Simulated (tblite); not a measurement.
C$_{7}$H$_{10}$GeS: geometry relaxation (part 2 of 2)

The same run, continued: C$_{7}$H$_{10}$GeS; GFN2-xTB geometry optimisation, gas phase (tblite 0.8.0). It belongs to a series of runs on one base structure; here: H on C replaced by propynyl.

Geometry of the input (Å):
```
C  -3.6526  -1.3700  -0.6961
C  -2.6948  -0.5388  0.0249
C  -1.8864  0.1540  0.6473
C  -0.9557  1.0122  1.3796
S  -1.0736  2.7437  0.8887
C  0.3742  0.4631  1.1134
C  1.4949  0.0119  0.8868
C  2.8411  -0.5211  0.6477
Ge 3.2605  -0.3685  -1.2209
H  -3.1125  -2.0376  -1.3776
H  -4.2954  -1.9513  0.0119
H  -4.3560  -0.7419  -1.3127
H  -1.2116  0.9300  2.4909
H  -1.4458  2.7753  -0.4616
H  3.5782  0.0652  1.2527
H  2.9189  -1.5839  1.0077
H  2.8177  -1.6103  -2.0473
H  2.5759  0.8544  -1.9098
H  4.8133  -0.2620  -1.3329
```

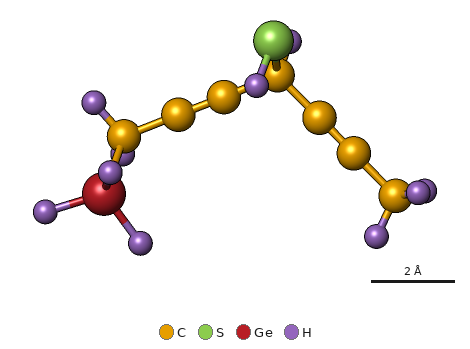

The geometry at step 83 of the log (ball-and-stick view, seen at a tilt).

### Trajectory as extended XYZ, continued
```
19
Properties=species:S:1:pos:R:3:forces:R:3 step=49 energy=-683.43756
C    -3.6957   -1.3433   -0.7038    0.0070   0.0100  -0.0090
C    -2.7444   -0.5778    0.0681   -0.0180   0.0130  -0.0060
C    -1.9728    0.0644    0.7241    0.0220  -0.0210   0.0070
C    -1.0031    0.8829    1.4153   -0.0270   0.0660  -0.0230
S    -1.1435    2.6530    0.8186   -0.0020  -0.0010  -0.0170
C     0.3425    0.4082    1.1890   -0.0360  -0.0150   0.0010
C     1.4540    0.0520    0.9092   -0.0110   0.0010   0.0630
C     2.8026   -0.3854    0.6563   -0.0030  -0.0110   0.0270
Ge    3.2624   -0.3360   -1.2702    0.0270   0.0070  -0.0610
H    -3.1671   -2.0037   -1.3912   -0.0130  -0.0120   0.0150
H    -4.3293   -1.9402   -0.0477    0.0250   0.0160  -0.0080
H    -4.3211   -0.6614   -1.2798   -0.0300  -0.0240  -0.0050
H    -1.2327    0.9622    2.4831    0.0240  -0.0430   0.0000
H    -0.8728    2.3695   -0.4542    0.0020   0.0170   0.0040
H     3.4952    0.2550    1.2089    0.0160   0.0240  -0.0100
H     2.9249   -1.4051    1.0301    0.0230  -0.0320  -0.0020
H     2.6298   -1.4631   -2.0241   -0.0030   0.0180   0.0280
H     2.8136    0.9377   -1.9097    0.0120   0.0020   0.0180
H     4.7477   -0.4444   -1.4295   -0.0140  -0.0150  -0.0210
19
Properties=species:S:1:pos:R:3:forces:R:3 step=54 energy=-683.44135
C    -3.7067   -1.3480   -0.7088   -0.0190  -0.0100   0.0070
C    -2.7490   -0.5770    0.0515   -0.0130  -0.0020  -0.0250
C    -1.9774    0.0598    0.7135   -0.0180   0.0080  -0.0310
C    -1.0085    0.8775    1.4087    0.0090  -0.0580  -0.0010
S    -1.1155    2.6465    0.8114   -0.0230   0.0020   0.0030
C     0.3341    0.3851    1.1959    0.0300   0.0260  -0.0240
C     1.4528    0.0445    0.9236    0.0410  -0.0220   0.0290
C     2.8094   -0.3712    0.6645    0.0120  -0.0030  -0.0100
Ge    3.2569   -0.3307   -1.2707   -0.0310   0.0070   0.0760
H    -3.1962   -2.0225   -1.3963    0.0430   0.0360   0.0120
H    -4.3298   -1.9405   -0.0398   -0.0110   0.0130   0.0260
H    -4.3446   -0.6751   -1.2825    0.0040  -0.0110   0.0070
H    -1.2427    0.9525    2.4758    0.0000  -0.0110  -0.0020
H    -0.8014    2.3628   -0.4502    0.0020   0.0120  -0.0190
H     3.4939    0.2982    1.1955   -0.0180  -0.0260  -0.0020
H     2.9645   -1.3841    1.0482   -0.0050   0.0280   0.0040
H     2.5745   -1.4286   -2.0182   -0.0240  -0.0020  -0.0070
H     2.8434    0.9677   -1.8776    0.0060   0.0210  -0.0300
H     4.7327   -0.4926   -1.4519    0.0120  -0.0070  -0.0110
19
Properties=species:S:1:pos:R:3:forces:R:3 step=58 energy=-683.44339
C    -3.7140   -1.3523   -0.7097    0.0070   0.0110   0.0080
C    -2.7534   -0.5745    0.0386    0.0010   0.0160   0.0190
C    -1.9804    0.0613    0.6999    0.0240   0.0000  -0.0060
C    -1.0080    0.8691    1.4015    0.0070   0.0250  -0.0190
S    -1.1073    2.6459    0.8107   -0.0220  -0.0380   0.0240
C     0.3364    0.3808    1.1913   -0.0070   0.0010  -0.0110
C     1.4586    0.0358    0.9403   -0.0150   0.0090  -0.0220
C     2.8147   -0.3688    0.6699    0.0090   0.0030   0.0280
Ge    3.2502   -0.3272   -1.2629    0.0090   0.0020  -0.0630
H    -3.1990   -2.0254   -1.3949    0.0040   0.0050   0.0100
H    -4.3305   -1.9389   -0.0292   -0.0020  -0.0060  -0.0040
H    -4.3566   -0.6852   -1.2837   -0.0110  -0.0050  -0.0080
H    -1.2451    0.9430    2.4687   -0.0020  -0.0160  -0.0250
H    -0.7826    2.3718   -0.4506    0.0010   0.0010  -0.0110
H     3.4947    0.3094    1.1912    0.0350   0.0080   0.0400
H     2.9828   -1.3763    1.0571    0.0080  -0.0270   0.0180
H     2.5498   -1.4139   -2.0149   -0.0170   0.0240   0.0130
H     2.8549    0.9812   -1.8681    0.0100  -0.0170  -0.0060
H     4.7249   -0.5115   -1.4626   -0.0370   0.0030   0.0150
19
Properties=species:S:1:pos:R:3:forces:R:3 step=63 energy=-683.44526
C    -3.7208   -1.3537   -0.7089   -0.0060  -0.0040  -0.0040
C    -2.7595   -0.5663    0.0279   -0.0300  -0.0160  -0.0070
C    -1.9747    0.0618    0.6816    0.0050  -0.0070  -0.0100
C    -1.0034    0.8640    1.3881   -0.0060   0.0000  -0.0030
S    -1.1016    2.6416    0.8138   -0.0090   0.0270  -0.0210
C     0.3401    0.3741    1.1833    0.0260   0.0010  -0.0070
C     1.4650    0.0290    0.9455    0.0300   0.0140  -0.0060
C     2.8257   -0.3660    0.6811    0.0200  -0.0030  -0.0180
Ge    3.2433   -0.3239   -1.2611   -0.0120   0.0020   0.0550
H    -3.2024   -2.0294   -1.3894   -0.0150   0.0020   0.0090
H    -4.3287   -1.9385   -0.0181    0.0060   0.0000  -0.0220
H    -4.3732   -0.6991   -1.2872    0.0140  -0.0050   0.0110
H    -1.2484    0.9265    2.4535    0.0080   0.0040   0.0140
H    -0.7680    2.3867   -0.4512   -0.0080  -0.0070   0.0280
H     3.5026    0.3209    1.1990   -0.0100  -0.0270   0.0040
H     3.0036   -1.3722    1.0719   -0.0050   0.0230  -0.0110
H     2.5143   -1.3913   -2.0087   -0.0250  -0.0050   0.0010
H     2.8663    0.9915   -1.8581    0.0000   0.0090  -0.0070
H     4.7099   -0.5313   -1.4703    0.0180  -0.0080  -0.0060
19
Properties=species:S:1:pos:R:3:forces:R:3 step=68 energy=-683.44629
C    -3.7281   -1.3557   -0.7092    0.0010  -0.0030   0.0000
C    -2.7695   -0.5672    0.0285    0.0370   0.0030   0.0180
C    -1.9718    0.0547    0.6729   -0.0010  -0.0030   0.0080
C    -1.0025    0.8587    1.3820    0.0150  -0.0100   0.0040
S    -1.1079    2.6371    0.8070    0.0020  -0.0050   0.0040
C     0.3449    0.3737    1.1797   -0.0160   0.0180  -0.0020
C     1.4734    0.0339    0.9507   -0.0130   0.0140  -0.0030
C     2.8346   -0.3588    0.6850   -0.0160   0.0120   0.0130
Ge    3.2380   -0.3197   -1.2565    0.0130  -0.0070  -0.0250
H    -3.2086   -2.0305   -1.3880    0.0070  -0.0120  -0.0210
H    -4.3350   -1.9427   -0.0214   -0.0220  -0.0120   0.0130
H    -4.3795   -0.7018   -1.2872   -0.0150   0.0130  -0.0120
H    -1.2483    0.9202    2.4483    0.0080  -0.0040  -0.0170
H    -0.7387    2.3805   -0.4463   -0.0070   0.0040  -0.0040
H     3.5088    0.3275    1.2042    0.0230   0.0110   0.0020
H     3.0166   -1.3624    1.0771   -0.0130  -0.0210  -0.0060
H     2.4797   -1.3721   -2.0010    0.0010   0.0160   0.0240
H     2.8831    1.0018   -1.8567    0.0000  -0.0010   0.0130
H     4.7008   -0.5530   -1.4764   -0.0040  -0.0120  -0.0080
19
Properties=species:S:1:pos:R:3:forces:R:3 step=73 energy=-683.44712
C    -3.7332   -1.3581   -0.7097    0.0060  -0.0010  -0.0010
C    -2.7701   -0.5726    0.0288   -0.0190  -0.0280  -0.0170
C    -1.9689    0.0473    0.6708    0.0010   0.0000   0.0040
C    -1.0005    0.8544    1.3781   -0.0160   0.0140  -0.0080
S    -1.1129    2.6324    0.8026   -0.0080   0.0020   0.0130
C     0.3486    0.3794    1.1756    0.0140  -0.0170  -0.0070
C     1.4792    0.0448    0.9504    0.0110   0.0040   0.0040
C     2.8402   -0.3506    0.6890    0.0160  -0.0070  -0.0070
Ge    3.2397   -0.3169   -1.2545   -0.0070   0.0160   0.0180
H    -3.2143   -2.0325   -1.3915   -0.0160   0.0070   0.0100
H    -4.3433   -1.9462   -0.0232    0.0200   0.0180  -0.0140
H    -4.3849   -0.7023   -1.2882    0.0230  -0.0050   0.0220
H    -1.2440    0.9140    2.4440   -0.0080   0.0030   0.0130
H    -0.7225    2.3776   -0.4440   -0.0060   0.0060  -0.0160
H     3.5188    0.3323    1.2087   -0.0050  -0.0160  -0.0030
H     3.0158   -1.3584    1.0765   -0.0100   0.0190   0.0040
H     2.4520   -1.3538   -1.9850   -0.0050  -0.0150  -0.0050
H     2.8949    1.0088   -1.8498    0.0120   0.0090   0.0030
H     4.6957   -0.5750   -1.4862   -0.0020  -0.0100  -0.0100
19
Properties=species:S:1:pos:R:3:forces:R:3 step=78 energy=-683.44778
C    -3.7338   -1.3626   -0.7099    0.0000   0.0010   0.0000
C    -2.7669   -0.5810    0.0255    0.0290   0.0210   0.0110
C    -1.9666    0.0465    0.6615    0.0000  -0.0030  -0.0030
C    -0.9987    0.8542    1.3696    0.0120  -0.0180   0.0100
S    -1.1132    2.6353    0.8073   -0.0090  -0.0010  -0.0060
C     0.3522    0.3804    1.1658   -0.0160   0.0050   0.0100
C     1.4874    0.0524    0.9537   -0.0100   0.0050  -0.0010
C     2.8472   -0.3489    0.6930   -0.0150   0.0070   0.0030
Ge    3.2377   -0.3138   -1.2502   -0.0020  -0.0190  -0.0130
H    -3.2224   -2.0386   -1.3938    0.0080  -0.0130  -0.0120
H    -4.3439   -1.9467   -0.0223   -0.0060  -0.0150   0.0190
H    -4.3842   -0.7034   -1.2833   -0.0040   0.0200  -0.0120
H    -1.2430    0.9080    2.4366    0.0050   0.0000  -0.0090
H    -0.7312    2.3915   -0.4448   -0.0080   0.0040  -0.0040
H     3.5297    0.3277    1.2138    0.0050   0.0080   0.0090
H     3.0142   -1.3569    1.0807    0.0040  -0.0150   0.0050
H     2.4335   -1.3446   -1.9739   -0.0020   0.0060  -0.0030
H     2.9041    1.0168   -1.8399    0.0080   0.0090  -0.0020
H     4.6878   -0.5918   -1.4970    0.0010  -0.0020  -0.0030
19
Properties=species:S:1:pos:R:3:forces:R:3 step=83 energy=-683.44805
C    -3.7326   -1.3625   -0.7100    0.0060  -0.0010  -0.0030
C    -2.7629   -0.5817    0.0238   -0.0130  -0.0120  -0.0090
C    -1.9639    0.0445    0.6622    0.0060   0.0000   0.0020
C    -0.9973    0.8533    1.3696   -0.0070   0.0140  -0.0030
S    -1.1207    2.6350    0.8068   -0.0030  -0.0030   0.0000
C     0.3534    0.3829    1.1654    0.0120   0.0020   0.0010
C     1.4890    0.0572    0.9526    0.0020  -0.0050   0.0020
C     2.8479   -0.3485    0.6944    0.0050  -0.0070   0.0010
Ge    3.2384   -0.3152   -1.2502    0.0010   0.0110   0.0010
H    -3.2228   -2.0399   -1.3951   -0.0050   0.0050   0.0030
H    -4.3419   -1.9471   -0.0203    0.0090   0.0130  -0.0090
H    -4.3820   -0.7007   -1.2833    0.0070  -0.0090   0.0100
H    -1.2400    0.9065    2.4363   -0.0050   0.0050   0.0090
H    -0.7415    2.3962   -0.4474   -0.0090  -0.0040   0.0050
H     3.5330    0.3241    1.2182   -0.0090  -0.0040  -0.0060
H     3.0093   -1.3590    1.0802    0.0020   0.0080   0.0010
H     2.4287   -1.3430   -1.9709   -0.0050   0.0030  -0.0090
H     2.9089    1.0186   -1.8382    0.0090  -0.0100   0.0030
H     4.6874   -0.5965   -1.5017   -0.0040  -0.0050   0.0020
19
Properties=species:S:1:pos:R:3:forces:R:3 step=88 energy=-683.44839
C    -3.7303   -1.3643   -0.7109   -0.0010   0.0010   0.0010
C    -2.7562   -0.5887    0.0216    0.0140   0.0170   0.0130
C    -1.9595    0.0399    0.6610   -0.0020  -0.0060  -0.0020
C    -0.9971    0.8538    1.3692    0.0040  -0.0130   0.0070
S    -1.1295    2.6332    0.8043    0.0020   0.0070   0.0070
C     0.3561    0.3866    1.1687   -0.0150   0.0120  -0.0010
C     1.4913    0.0587    0.9568   -0.0050   0.0010  -0.0090
C     2.8498   -0.3470    0.6963   -0.0100   0.0010  -0.0040
Ge    3.2360   -0.3160   -1.2497    0.0010  -0.0130   0.0050
H    -3.2287   -2.0434   -1.3993    0.0150  -0.0040  -0.0060
H    -4.3406   -1.9456   -0.0207   -0.0040  -0.0070   0.0110
H    -4.3784   -0.6981   -1.2793   -0.0060   0.0070  -0.0090
H    -1.2423    0.9080    2.4359   -0.0010   0.0000  -0.0070
H    -0.7455    2.3969   -0.4484   -0.0060  -0.0080  -0.0050
H     3.5342    0.3270    1.2183    0.0080   0.0030  -0.0070
H     3.0118   -1.3557    1.0846    0.0070  -0.0120   0.0010
H     2.4096   -1.3292   -1.9744    0.0040   0.0160   0.0050
H     2.9297    1.0237   -1.8330   -0.0070   0.0140  -0.0060
H     4.6797   -0.6154   -1.5081    0.0030  -0.0130   0.0080
19
Properties=species:S:1:pos:R:3:forces:R:3 step=93 energy=-683.44869
C    -3.7274   -1.3642   -0.7116    0.0030   0.0000   0.0000
C    -2.7510   -0.5891    0.0191   -0.0190  -0.0070  -0.0050
C    -1.9539    0.0354    0.6617   -0.0020   0.0120   0.0040
C    -0.9965    0.8538    1.3707   -0.0020   0.0120  -0.0050
S    -1.1383    2.6327    0.8034    0.0050  -0.0040   0.0010
C     0.3584    0.3938    1.1702    0.0090  -0.0140  -0.0020
C     1.4913    0.0600    0.9551    0.0030   0.0000   0.0060
C     2.8498   -0.3475    0.6970    0.0050  -0.0010   0.0000
Ge    3.2366   -0.3171   -1.2484    0.0000   0.0200  -0.0100
H    -3.2272   -2.0439   -1.4014    0.0000   0.0050   0.0100
H    -4.3367   -1.9441   -0.0183    0.0070   0.0000  -0.0110
H    -4.3766   -0.6974   -1.2794    0.0080  -0.0060   0.0040
H    -1.2433    0.9076    2.4366    0.0010   0.0000   0.0050
H    -0.7579    2.3940   -0.4503   -0.0080  -0.0030   0.0020
H     3.5356    0.3274    1.2167   -0.0040  -0.0040  -0.0040
H     3.0128   -1.3562    1.0869   -0.0060   0.0110  -0.0060
H     2.3953   -1.3139   -1.9754   -0.0070  -0.0090  -0.0050
H     2.9433    1.0280   -1.8299    0.0060  -0.0040   0.0080
H     4.6759   -0.6349   -1.5101   -0.0010  -0.0090   0.0090
19
Properties=species:S:1:pos:R:3:forces:R:3 step=98 energy=-683.44904
C    -3.7218   -1.3649   -0.7118   -0.0020  -0.0010   0.0010
C    -2.7465   -0.5908    0.0203    0.0120   0.0120   0.0140
C    -1.9517    0.0370    0.6626   -0.0110  -0.0030  -0.0020
C    -0.9958    0.8572    1.3720    0.0010  -0.0140   0.0080
S    -1.1443    2.6340    0.8050    0.0110   0.0060   0.0000
C     0.3597    0.3969    1.1713   -0.0110   0.0020   0.0040
C     1.4923    0.0615    0.9574   -0.0060   0.0080  -0.0050
C     2.8492   -0.3482    0.6948   -0.0040   0.0090  -0.0040
Ge    3.2355   -0.3158   -1.2509   -0.0050  -0.0330   0.0130
H    -3.2229   -2.0443   -1.4017    0.0170  -0.0010  -0.0070
H    -4.3310   -1.9460   -0.0204   -0.0100  -0.0050   0.0040
H    -4.3690   -0.6957   -1.2779   -0.0110  -0.0040  -0.0090
H    -1.2444    0.9100    2.4378    0.0110  -0.0030   0.0020
H    -0.7817    2.3907   -0.4526   -0.0030   0.0030  -0.0090
H     3.5375    0.3253    1.2121    0.0050   0.0090   0.0080
H     3.0110   -1.3558    1.0861    0.0000  -0.0110  -0.0090
H     2.3825   -1.3020   -1.9811   -0.0010   0.0080   0.0000
H     2.9610    1.0346   -1.8252    0.0090   0.0110  -0.0070
H     4.6705   -0.6595   -1.5053   -0.0040   0.0060  -0.0010
19
Properties=species:S:1:pos:R:3:forces:R:3 step=102 energy=-683.44942
C    -3.7152   -1.3643   -0.7125   -0.0040   0.0000   0.0010
C    -2.7450   -0.5865    0.0228   -0.0100  -0.0090  -0.0070
C    -1.9514    0.0402    0.6675    0.0030  -0.0080   0.0110
C    -0.9948    0.8592    1.3765   -0.0070   0.0090  -0.0020
S    -1.1497    2.6353    0.8060    0.0160   0.0020   0.0080
C     0.3604    0.4009    1.1728    0.0000  -0.0040  -0.0060
C     1.4923    0.0656    0.9553   -0.0040   0.0070   0.0010
C     2.8480   -0.3476    0.6924   -0.0060  -0.0050   0.0060
Ge    3.2354   -0.3188   -1.2518    0.0000   0.0160  -0.0020
H    -3.2095   -2.0412   -1.4010   -0.0030   0.0080   0.0080
H    -4.3248   -1.9470   -0.0222    0.0030  -0.0080  -0.0070
H    -4.3651   -0.6987   -1.2807    0.0050  -0.0060  -0.0060
H    -1.2393    0.9102    2.4430    0.0000   0.0090   0.0040
H    -0.8123    2.3858   -0.4577   -0.0020   0.0040  -0.0010
H     3.5391    0.3228    1.2113   -0.0060  -0.0150   0.0000
H     3.0041   -1.3586    1.0788    0.0050   0.0100   0.0080
H     2.3717   -1.2916   -1.9859   -0.0040   0.0010  -0.0020
H     2.9791    1.0385   -1.8225    0.0160  -0.0150  -0.0040
H     4.6670   -0.6798   -1.4995   -0.0010   0.0050  -0.0100
19
Properties=species:S:1:pos:R:3:forces:R:3 step=107 energy=-683.44983
C    -3.7113   -1.3673   -0.7131    0.0030  -0.0010   0.0000
C    -2.7435   -0.5886    0.0246    0.0010   0.0070   0.0070
C    -1.9514    0.0399    0.6696   -0.0100   0.0040   0.0060
C    -0.9954    0.8610    1.3777    0.0020  -0.0070   0.0020
S    -1.1444    2.6375    0.8084   -0.0010  -0.0020  -0.0100
C     0.3595    0.4022    1.1724    0.0030  -0.0060   0.0010
C     1.4933    0.0713    0.9583   -0.0070  -0.0090  -0.0030
C     2.8473   -0.3448    0.6928    0.0040  -0.0030  -0.0010
Ge    3.2315   -0.3195   -1.2518    0.0070  -0.0050   0.0030
H    -3.2028   -2.0416   -1.4013    0.0080  -0.0050  -0.0040
H    -4.3207   -1.9537   -0.0261   -0.0020  -0.0010   0.0000
H    -4.3605   -0.7028   -1.2829   -0.0030  -0.0010   0.0000
H    -1.2375    0.9121    2.4450   -0.0040   0.0080  -0.0030
H    -0.8341    2.3833   -0.4619   -0.0010   0.0070   0.0110
H     3.5412    0.3239    1.2090    0.0030   0.0070   0.0030
H     3.0059   -1.3543    1.0806   -0.0120  -0.0110   0.0110
H     2.3425   -1.2656   -1.9914    0.0010   0.0070   0.0050
H     3.0174    1.0456   -1.8159   -0.0020   0.0150  -0.0180
H     4.6532   -0.7144   -1.5016    0.0080  -0.0050  -0.0100
19
Properties=species:S:1:pos:R:3:forces:R:3 step=112 energy=-683.45011
C    -3.7078   -1.3677   -0.7140    0.0010  -0.0010   0.0020
C    -2.7452   -0.5862    0.0278   -0.0080  -0.0110  -0.0050
C    -1.9551    0.0396    0.6778    0.0080   0.0120   0.0000
C    -0.9962    0.8610    1.3815   -0.0030   0.0040   0.0000
S    -1.1449    2.6363    0.8076   -0.0050   0.0020   0.0000
C     0.3581    0.4014    1.1736    0.0050  -0.0070   0.0020
C     1.4921    0.0729    0.9565   -0.0090   0.0010  -0.0020
C     2.8464   -0.3438    0.6922   -0.0010  -0.0020   0.0000
Ge    3.2334   -0.3186   -1.2529    0.0040   0.0020   0.0030
H    -3.1937   -2.0396   -1.4009    0.0030   0.0020   0.0020
H    -4.3174   -1.9571   -0.0296   -0.0010  -0.0010  -0.0010
H    -4.3578   -0.7055   -1.2858    0.0020  -0.0020   0.0020
H    -1.2363    0.9169    2.4488    0.0010   0.0010   0.0040
H    -0.8447    2.3777   -0.4636    0.0030   0.0050  -0.0010
H     3.5407    0.3248    1.2088   -0.0050  -0.0030   0.0020
H     3.0003   -1.3536    1.0824    0.0040   0.0010  -0.0040
H     2.3297   -1.2506   -1.9923    0.0010   0.0030   0.0010
H     3.0393    1.0499   -1.8194   -0.0020  -0.0020  -0.0010
H     4.6493   -0.7335   -1.5060    0.0020  -0.0050  -0.0040
19
Properties=species:S:1:pos:R:3:forces:R:3 step=117 energy=-683.45019
C    -3.7063   -1.3690   -0.7138    0.0010   0.0000   0.0010
C    -2.7451   -0.5873    0.0295    0.0040   0.0050   0.0040
C    -1.9558    0.0418    0.6774   -0.0030  -0.0050   0.0010
C    -0.9967    0.8621    1.3822    0.0000  -0.0020  -0.0020
S    -1.1457    2.6373    0.8078    0.0010   0.0030   0.0050
C     0.3573    0.4002    1.1749    0.0000   0.0070  -0.0030
C     1.4912    0.0727    0.9557   -0.0020  -0.0020   0.0010
C     2.8460   -0.3437    0.6923   -0.0020   0.0010  -0.0020
Ge    3.2345   -0.3180   -1.2526   -0.0010  -0.0040  -0.0020
H    -3.1903   -2.0396   -1.4005    0.0010  -0.0010   0.0010
H    -4.3167   -1.9595   -0.0310    0.0030  -0.0030   0.0010
H    -4.3564   -0.7072   -1.2858    0.0020   0.0000   0.0000
H    -1.2363    0.9184    2.4498   -0.0020   0.0000  -0.0060
H    -0.8484    2.3797   -0.4643    0.0040   0.0010   0.0000
H     3.5397    0.3246    1.2096   -0.0040   0.0020   0.0040
H     3.0009   -1.3534    1.0822   -0.0010  -0.0020  -0.0050
H     2.3234   -1.2424   -1.9925    0.0000  -0.0010   0.0000
H     3.0479    1.0514   -1.8196    0.0020   0.0020   0.0020
H     4.6468   -0.7437   -1.5086   -0.0010   0.0000   0.0000
```

### Results in brief

```csv
quantity,value
outcome,converged
total energy,−683.4502 eV
hardware,"1 CPU thread, shared host"
wall time,1.1 s
peak memory,0.18 GiB
```

Hardware used: one thread of Arm Neoverse V1. The machine was shared with other jobs.
